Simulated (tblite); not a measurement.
Geometry relaxation of C6H9Cl2NSi (part 3 of 4)

The same run, continued: C6H9Cl2NSi; GFN2-xTB geometry optimisation, gas phase (tblite 0.8.0). It belongs to a series of runs on one base structure; here: H on Si replaced by isopropenyl.

Geometry of the input (Å):
```
C  -0.2261  -1.1095  1.7913
C  -1.0716  -0.5089  0.9301
C  -2.5213  -0.6084  1.1733
Si -0.3565  0.4162  -0.5178
C  -0.2059  2.1493  -0.0883
N  -0.1166  3.2661  0.1723
C  1.2674  -0.3612  -0.9583
C  2.3081  0.6251  -1.4485
Cl 1.7465  1.4642  -2.9145
Cl 3.7351  -0.3527  -1.8726
H  0.8415  -1.0862  1.6897
H  -0.6406  -1.6587  2.6551
H  -2.8329  0.2757  1.7979
H  -2.8294  -1.5374  1.6909
H  -3.0436  -0.5612  0.1683
H  -1.3128  0.3142  -1.6358
H  1.6635  -1.0202  -0.1735
H  1.0462  -1.0484  -1.8317
H  2.5393  1.3513  -0.6352
```

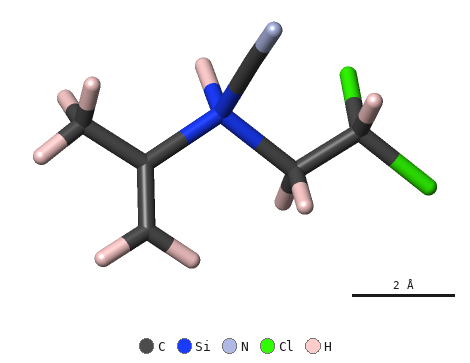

*The geometry at step 134 of the log (stick view, seen at a tilt).*

Trajectory as extended XYZ, continued:
```
19
Properties=species:S:1:pos:R:3:forces:R:3 step=104 energy=-846.21648
C    -0.3800   -1.3480    1.8592   -0.0030  -0.0100  -0.0110
C    -1.0837   -0.6324    0.9898   -0.0040   0.0020   0.0030
C    -2.5705   -0.4982    1.1231    0.0180  -0.0060  -0.0050
Si   -0.3286    0.3085   -0.4667    0.0200  -0.0220  -0.0010
C    -0.0467    2.0759    0.0873    0.0020  -0.0090   0.0050
N     0.1425    3.1514    0.4323   -0.0070   0.0140   0.0120
C     1.3953   -0.3660   -0.9408    0.0010  -0.0150   0.0090
C     2.2360    0.6878   -1.6069    0.0040  -0.0150   0.0120
Cl    1.3894    1.3637   -3.0141   -0.0200   0.0020  -0.0090
Cl    3.8043    0.0188   -2.1424    0.0070   0.0010  -0.0090
H     0.6872   -1.4710    1.7866    0.0080   0.0160  -0.0040
H    -0.8513   -1.8521    2.6899    0.0070   0.0030  -0.0150
H    -2.8496    0.5525    1.1567   -0.0200   0.0240   0.0240
H    -2.9318   -0.9928    2.0213   -0.0130   0.0100   0.0060
H    -3.0621   -0.9396    0.2580   -0.0150  -0.0030  -0.0070
H    -1.2361    0.3649   -1.6137   -0.0010   0.0000  -0.0170
H     1.9378   -0.7259   -0.0664   -0.0030   0.0000  -0.0040
H     1.2755   -1.2132   -1.6163    0.0240   0.0010   0.0070
H     2.4626    1.5249   -0.9444   -0.0050   0.0070   0.0040
19
Properties=species:S:1:pos:R:3:forces:R:3 step=109 energy=-846.21742
C    -0.3827   -1.3665    1.8468   -0.0290   0.0230  -0.0310
C    -1.0844   -0.6332    0.9898    0.0200  -0.0240   0.0200
C    -2.5698   -0.4890    1.1277   -0.0230   0.0140   0.0070
Si   -0.3257    0.3085   -0.4636    0.0020   0.0110  -0.0020
C    -0.0426    2.0758    0.0952   -0.0210  -0.0750  -0.0440
N     0.1418    3.1553    0.4290    0.0070   0.0620   0.0410
C     1.4007   -0.3625   -0.9304    0.0200   0.0040  -0.0020
C     2.2310    0.6886   -1.6137   -0.0010   0.0140  -0.0020
Cl    1.3799    1.3265   -3.0391    0.0110  -0.0160   0.0240
Cl    3.8117    0.0308   -2.1288   -0.0210   0.0140  -0.0040
H     0.6839   -1.4948    1.7721   -0.0060   0.0110  -0.0130
H    -0.8570   -1.8773    2.6707    0.0050  -0.0060   0.0100
H    -2.8441    0.5645    1.1729    0.0070  -0.0300  -0.0030
H    -2.9361   -0.9866    2.0233    0.0120   0.0050  -0.0160
H    -3.0648   -0.9220    0.2589   -0.0100   0.0240   0.0230
H    -1.2318    0.3699   -1.6127    0.0120  -0.0030  -0.0020
H     1.9459   -0.6984   -0.0486    0.0070  -0.0120   0.0030
H     1.2934   -1.2228   -1.5909    0.0060  -0.0030   0.0110
H     2.4409    1.5424   -0.9660    0.0020  -0.0110  -0.0180
19
Properties=species:S:1:pos:R:3:forces:R:3 step=114 energy=-846.21929
C    -0.3911   -1.4120    1.8056   -0.0080   0.0250   0.0110
C    -1.0887   -0.6358    0.9842    0.0050  -0.0110   0.0120
C    -2.5696   -0.4678    1.1458    0.0140  -0.0120  -0.0120
Si   -0.3204    0.3186   -0.4555   -0.0120  -0.0140  -0.0040
C    -0.0506    2.0902    0.0945    0.0110   0.0890   0.0220
N     0.1274    3.1739    0.4229   -0.0210  -0.0980  -0.0110
C     1.4157   -0.3465   -0.8948    0.0000  -0.0100   0.0050
C     2.2230    0.6899   -1.6263   -0.0070  -0.0110   0.0010
Cl    1.3703    1.2069   -3.0977    0.0140   0.0090  -0.0010
Cl    3.8297    0.0552   -2.0800    0.0150   0.0000  -0.0190
H     0.6729   -1.5514    1.7137   -0.0130  -0.0090  -0.0140
H    -0.8614   -1.9422    2.6199    0.0000   0.0040  -0.0020
H    -2.8249    0.5859    1.2402    0.0170   0.0160   0.0070
H    -2.9351   -0.9986    2.0217    0.0030  -0.0010  -0.0030
H    -3.0810   -0.8501    0.2641   -0.0280   0.0010   0.0010
H    -1.2114    0.3784   -1.6157   -0.0020  -0.0110  -0.0080
H     1.9634   -0.6384    0.0020    0.0180   0.0270  -0.0230
H     1.3254   -1.2362   -1.5194   -0.0020   0.0180   0.0280
H     2.3966    1.5892   -1.0326   -0.0020  -0.0090   0.0090
19
Properties=species:S:1:pos:R:3:forces:R:3 step=119 energy=-846.22068
C    -0.4038   -1.4448    1.7856    0.0020  -0.0150  -0.0060
C    -1.0922   -0.6418    0.9830   -0.0090   0.0000  -0.0150
C    -2.5693   -0.4518    1.1530    0.0000   0.0020  -0.0020
Si   -0.3146    0.3204   -0.4465    0.0100  -0.0110   0.0000
C    -0.0503    2.0926    0.1048   -0.0120   0.0110   0.0130
N     0.1210    3.1760    0.4351   -0.0050  -0.0180   0.0080
C     1.4304   -0.3327   -0.8706    0.0060   0.0130  -0.0020
C     2.2149    0.6918   -1.6429    0.0170   0.0100  -0.0020
Cl    1.3566    1.1360   -3.1352    0.0210  -0.0030   0.0150
Cl    3.8384    0.0766   -2.0726   -0.0190   0.0070  -0.0050
H     0.6557   -1.6039    1.6781    0.0030  -0.0030  -0.0010
H    -0.8767   -1.9881    2.5898   -0.0070   0.0220   0.0040
H    -2.8085    0.6065    1.2433    0.0130  -0.0050   0.0060
H    -2.9356   -0.9731    2.0344    0.0000   0.0020  -0.0020
H    -3.0940   -0.8330    0.2779   -0.0080   0.0120   0.0100
H    -1.1935    0.3877   -1.6148   -0.0130  -0.0240  -0.0100
H     1.9900   -0.5795    0.0322    0.0070   0.0280  -0.0070
H     1.3543   -1.2468   -1.4594   -0.0080   0.0040   0.0040
H     2.3676    1.6171   -1.0828    0.0010  -0.0340  -0.0070
19
Properties=species:S:1:pos:R:3:forces:R:3 step=124 energy=-846.22303
C    -0.4224   -1.5105    1.7192    0.0040  -0.0020  -0.0180
C    -1.1019   -0.6541    0.9649    0.0140  -0.0230  -0.0030
C    -2.5672   -0.4177    1.1737    0.0010   0.0120   0.0090
Si   -0.3058    0.3289   -0.4381   -0.0270   0.0070  -0.0160
C    -0.0751    2.1045    0.1210   -0.0130  -0.0440   0.0050
N     0.0836    3.1862    0.4624   -0.0080   0.0160   0.0090
C     1.4604   -0.2967   -0.8123   -0.0120   0.0030  -0.0270
C     2.2069    0.6863   -1.6698   -0.0160   0.0260  -0.0200
Cl    1.3457    0.9598   -3.2024    0.0390   0.0120   0.0360
Cl    3.8584    0.1102   -2.0381   -0.0040  -0.0030   0.0000
H     0.6294   -1.6951    1.5773   -0.0130  -0.0090   0.0070
H    -0.8909   -2.0721    2.5127   -0.0230   0.0160   0.0100
H    -2.7586    0.6461    1.3093   -0.0080  -0.0280   0.0080
H    -2.9310   -0.9586    2.0443   -0.0050   0.0150   0.0040
H    -3.1328   -0.7446    0.3011    0.0450   0.0230   0.0150
H    -1.1629    0.3790   -1.6251    0.0090  -0.0120   0.0120
H     2.0374   -0.4446    0.1018   -0.0380   0.0010  -0.0040
H     1.4057   -1.2569   -1.3248    0.0320  -0.0130   0.0130
H     2.3113    1.6591   -1.1847    0.0220   0.0010  -0.0400
19
Properties=species:S:1:pos:R:3:forces:R:3 step=129 energy=-846.22586
C    -0.4361   -1.5553    1.6798   -0.0110   0.0220   0.0150
C    -1.1052   -0.6687    0.9520   -0.0010   0.0290   0.0180
C    -2.5593   -0.4002    1.1969    0.0030   0.0240   0.0020
Si   -0.3111    0.3317   -0.4402    0.0220  -0.0280   0.0140
C    -0.0965    2.1065    0.1310   -0.0090   0.0110  -0.0240
N     0.0566    3.1944    0.4568   -0.0190  -0.0510   0.0120
C     1.4688   -0.2703   -0.7913    0.0350  -0.0120   0.0320
C     2.2027    0.6857   -1.6902    0.0270  -0.0020   0.0030
Cl    1.3749    0.8509   -3.2508   -0.0200   0.0160  -0.0150
Cl    3.8778    0.1330   -1.9948    0.0000  -0.0050   0.0070
H     0.6081   -1.7634    1.5206   -0.0020  -0.0220   0.0030
H    -0.9118   -2.1088    2.4753    0.0100  -0.0120  -0.0110
H    -2.7201    0.6576    1.3968    0.0190   0.0210   0.0070
H    -2.9299   -0.9757    2.0416   -0.0040  -0.0150  -0.0020
H    -3.1430   -0.6547    0.3140    0.0010  -0.0140  -0.0070
H    -1.1550    0.3741   -1.6344   -0.0080   0.0040  -0.0190
H     2.0434   -0.3519    0.1339   -0.0480  -0.0020  -0.0030
H     1.4485   -1.2621   -1.2455    0.0040   0.0510  -0.0090
H     2.2775    1.6864   -1.2588    0.0030  -0.0140  -0.0250
19
Properties=species:S:1:pos:R:3:forces:R:3 step=134 energy=-846.22805
C    -0.4478   -1.5896    1.6404   -0.0140   0.0110  -0.0060
C    -1.1095   -0.6729    0.9436    0.0170   0.0010   0.0200
C    -2.5534   -0.3772    1.2159    0.0080   0.0070  -0.0060
Si   -0.3105    0.3308   -0.4427   -0.0040  -0.0030  -0.0170
C    -0.1270    2.1064    0.1353    0.0090  -0.0190  -0.0210
N     0.0199    3.1893    0.4792   -0.0270  -0.0090   0.0100
C     1.4851   -0.2423   -0.7616   -0.0100  -0.0050   0.0010
C     2.2054    0.6803   -1.7069   -0.0020   0.0000   0.0150
Cl    1.3832    0.7474   -3.2811    0.0010  -0.0050   0.0210
Cl    3.8930    0.1477   -1.9729   -0.0080  -0.0070   0.0080
H     0.5877   -1.8195    1.4549   -0.0060  -0.0110   0.0130
H    -0.9216   -2.1521    2.4301    0.0020  -0.0140   0.0050
H    -2.6817    0.6765    1.4566    0.0030   0.0180   0.0040
H    -2.9307   -0.9748    2.0427    0.0080  -0.0010  -0.0090
H    -3.1524   -0.5848    0.3303    0.0060   0.0010   0.0090
H    -1.1392    0.3581   -1.6480   -0.0060   0.0070  -0.0140
H     2.0432   -0.2639    0.1767    0.0110  -0.0010  -0.0370
H     1.4901   -1.2551   -1.1670    0.0090   0.0390   0.0030
H     2.2563    1.7049   -1.3331    0.0030  -0.0090  -0.0010
19
Properties=species:S:1:pos:R:3:forces:R:3 step=139 energy=-846.22911
C    -0.4529   -1.6026    1.6216    0.0140  -0.0150   0.0080
C    -1.1092   -0.6731    0.9374   -0.0160   0.0060  -0.0100
C    -2.5474   -0.3644    1.2257    0.0050   0.0010   0.0060
Si   -0.3135    0.3289   -0.4525    0.0010  -0.0050   0.0000
C    -0.1436    2.1026    0.1311   -0.0100   0.0170   0.0030
N    -0.0167    3.1827    0.4915   -0.0170  -0.0120  -0.0030
C     1.4893   -0.2293   -0.7495    0.0220  -0.0030  -0.0070
C     2.2076    0.6764   -1.7112    0.0090   0.0120   0.0000
Cl    1.3921    0.7038   -3.2888   -0.0060  -0.0040  -0.0030
Cl    3.8991    0.1448   -1.9585   -0.0080  -0.0010   0.0080
H     0.5780   -1.8440    1.4254   -0.0010  -0.0040   0.0090
H    -0.9238   -2.1664    2.4126   -0.0070   0.0010  -0.0060
H    -2.6605    0.6844    1.4970    0.0040  -0.0140  -0.0090
H    -2.9248   -0.9822    2.0369   -0.0030   0.0120   0.0220
H    -3.1575   -0.5435    0.3417    0.0180   0.0210  -0.0090
H    -1.1345    0.3551   -1.6633   -0.0020  -0.0040  -0.0060
H     2.0445   -0.2244    0.1903    0.0040   0.0000  -0.0080
H     1.5112   -1.2488   -1.1331   -0.0100  -0.0130  -0.0090
H     2.2528    1.7092   -1.3618    0.0030   0.0050   0.0130
19
Properties=species:S:1:pos:R:3:forces:R:3 step=144 energy=-846.22964
C    -0.4536   -1.6110    1.6115   -0.0020  -0.0010   0.0050
C    -1.1075   -0.6757    0.9329    0.0050   0.0050   0.0020
C    -2.5418   -0.3596    1.2304   -0.0020   0.0120  -0.0040
Si   -0.3142    0.3285   -0.4572    0.0010   0.0070  -0.0010
C    -0.1593    2.1024    0.1312   -0.0120  -0.0090   0.0030
N    -0.0461    3.1802    0.5026   -0.0120   0.0060  -0.0040
C     1.4929   -0.2224   -0.7450   -0.0110   0.0010   0.0040
C     2.2115    0.6750   -1.7137   -0.0050  -0.0040  -0.0050
Cl    1.3948    0.6870   -3.2912    0.0030   0.0080  -0.0020
Cl    3.9005    0.1351   -1.9545    0.0100   0.0050  -0.0020
H     0.5756   -1.8573    1.4134    0.0020  -0.0090   0.0020
H    -0.9282   -2.1733    2.4011    0.0030  -0.0100   0.0050
H    -2.6473    0.6886    1.5043    0.0130   0.0170   0.0050
H    -2.9211   -0.9747    2.0435    0.0020   0.0050  -0.0140
H    -3.1536   -0.5271    0.3456   -0.0090  -0.0080   0.0020
H    -1.1347    0.3527   -1.6695    0.0120  -0.0080   0.0080
H     2.0455   -0.2032    0.1959    0.0030  -0.0160   0.0030
H     1.5173   -1.2465   -1.1168    0.0040  -0.0010  -0.0070
H     2.2593    1.7105   -1.3720   -0.0040  -0.0020   0.0000
19
Properties=species:S:1:pos:R:3:forces:R:3 step=149 energy=-846.23043
C    -0.4513   -1.6078    1.6204   -0.0020  -0.0080   0.0040
C    -1.1012   -0.6722    0.9379   -0.0150  -0.0100  -0.0030
C    -2.5370   -0.3522    1.2271    0.0020  -0.0090   0.0020
Si   -0.3115    0.3247   -0.4588    0.0080  -0.0130   0.0100
C    -0.1751    2.0975    0.1307    0.0040  -0.0020   0.0070
N    -0.0771    3.1734    0.5107   -0.0090   0.0390   0.0020
C     1.4925   -0.2281   -0.7525    0.0090  -0.0090  -0.0050
C     2.2145    0.6766   -1.7117    0.0170   0.0010   0.0080
Cl    1.3922    0.7201   -3.2851    0.0090   0.0050  -0.0020
Cl    3.8993    0.1259   -1.9636    0.0010   0.0030  -0.0130
H     0.5789   -1.8574    1.4298   -0.0110   0.0060  -0.0150
H    -0.9298   -2.1711    2.4070   -0.0040   0.0070   0.0120
H    -2.6451    0.7000    1.4867    0.0130  -0.0060  -0.0220
H    -2.9174   -0.9553    2.0479    0.0000  -0.0080   0.0090
H    -3.1470   -0.5392    0.3442    0.0050   0.0230   0.0130
H    -1.1291    0.3426   -1.6717   -0.0090  -0.0110  -0.0070
H     2.0495   -0.2270    0.1855   -0.0040  -0.0020   0.0170
H     1.5098   -1.2475   -1.1372    0.0030  -0.0090  -0.0160
H     2.2751    1.7062   -1.3546   -0.0160   0.0030   0.0000
19
Properties=species:S:1:pos:R:3:forces:R:3 step=154 energy=-846.23173
C    -0.4577   -1.6117    1.6367    0.0020   0.0090  -0.0080
C    -1.0988   -0.6813    0.9394   -0.0040   0.0070  -0.0030
C    -2.5291   -0.3403    1.2278   -0.0200   0.0110   0.0020
Si   -0.3066    0.3058   -0.4631   -0.0020   0.0160  -0.0040
C    -0.1930    2.0828    0.1298    0.0290  -0.0010  -0.0090
N    -0.1080    3.1604    0.5097   -0.0190  -0.0310  -0.0190
C     1.4985   -0.2407   -0.7673    0.0120   0.0020   0.0080
C     2.2184    0.6851   -1.7087   -0.0180   0.0100  -0.0060
Cl    1.3946    0.7517   -3.2818    0.0120  -0.0010  -0.0040
Cl    3.9047    0.1471   -1.9702    0.0020   0.0090  -0.0080
H     0.5705   -1.8700    1.4481   -0.0040  -0.0150  -0.0030
H    -0.9425   -2.1563    2.4329    0.0140  -0.0010  -0.0040
H    -2.6168    0.7137    1.4893    0.0030  -0.0200   0.0060
H    -2.9199   -0.9419    2.0454   -0.0050   0.0160   0.0000
H    -3.1425   -0.5082    0.3438    0.0040  -0.0010   0.0060
H    -1.1252    0.3125   -1.6776    0.0060  -0.0040   0.0190
H     2.0551   -0.2581    0.1714   -0.0060  -0.0040   0.0010
H     1.5190   -1.2519   -1.1749   -0.0090   0.0140   0.0070
H     2.2695    1.7106   -1.3381    0.0030  -0.0150   0.0180
19
Properties=species:S:1:pos:R:3:forces:R:3 step=159 energy=-846.23238
C    -0.4624   -1.6156    1.6365    0.0010  -0.0070  -0.0040
C    -1.0997   -0.6836    0.9379    0.0050  -0.0030   0.0050
C    -2.5255   -0.3277    1.2322    0.0060   0.0000   0.0020
Si   -0.3023    0.2940   -0.4683   -0.0030  -0.0110   0.0010
C    -0.2001    2.0694    0.1250    0.0010   0.0090  -0.0070
N    -0.1431    3.1466    0.5107    0.0020   0.0010  -0.0100
C     1.5052   -0.2449   -0.7701   -0.0100   0.0000  -0.0010
C     2.2185    0.6881   -1.7091    0.0120  -0.0020   0.0020
Cl    1.3998    0.7552   -3.2845   -0.0040   0.0030   0.0100
Cl    3.9095    0.1646   -1.9738    0.0030   0.0040   0.0050
H     0.5619   -1.8859    1.4439    0.0040  -0.0010  -0.0130
H    -0.9454   -2.1538    2.4381   -0.0030   0.0020  -0.0020
H    -2.5974    0.7236    1.5067   -0.0030   0.0020   0.0000
H    -2.9217   -0.9317    2.0452   -0.0090   0.0060  -0.0050
H    -3.1421   -0.4771    0.3472    0.0020  -0.0030   0.0140
H    -1.1175    0.2943   -1.6838   -0.0060  -0.0030   0.0010
H     2.0599   -0.2624    0.1692    0.0040   0.0010   0.0020
H     1.5301   -1.2543   -1.1801   -0.0050  -0.0060  -0.0010
H     2.2627    1.7106   -1.3305    0.0030   0.0080   0.0010
19
Properties=species:S:1:pos:R:3:forces:R:3 step=164 energy=-846.23272
C    -0.4587   -1.6162    1.6362   -0.0030   0.0050  -0.0050
C    -1.0976   -0.6829    0.9406   -0.0030  -0.0020   0.0010
C    -2.5227   -0.3256    1.2365   -0.0030   0.0010   0.0040
Si   -0.3047    0.2912   -0.4701   -0.0020   0.0120  -0.0040
C    -0.2021    2.0709    0.1114   -0.0140  -0.0020   0.0020
N    -0.1514    3.1497    0.4935    0.0090   0.0020  -0.0150
C     1.5013   -0.2484   -0.7732    0.0140   0.0000   0.0000
C     2.2209    0.6898   -1.7029   -0.0120   0.0040   0.0050
Cl    1.4089    0.7604   -3.2823    0.0010   0.0100   0.0120
Cl    3.9133    0.1688   -1.9600    0.0020   0.0030   0.0040
H     0.5650   -1.8861    1.4385   -0.0080  -0.0050   0.0000
H    -0.9399   -2.1524    2.4401    0.0040  -0.0070  -0.0050
H    -2.5919    0.7216    1.5277    0.0040  -0.0050   0.0020
H    -2.9272   -0.9415    2.0361    0.0040   0.0050   0.0130
H    -3.1369   -0.4576    0.3476   -0.0010  -0.0010  -0.0030
H    -1.1238    0.2846   -1.6825   -0.0070  -0.0020  -0.0100
H     2.0530   -0.2743    0.1680    0.0050  -0.0070  -0.0070
H     1.5230   -1.2546   -1.1920    0.0060   0.0050   0.0100
H     2.2617    1.7119   -1.3207    0.0010  -0.0160  -0.0040
```

Time and hardware: the GFN2-xTB geometry optimisation behind this (19 atoms in its input) took 4.3 s of wall time on one thread of Arm Neoverse N1, with a peak memory of 0.18 GiB. The host was shared with other jobs.
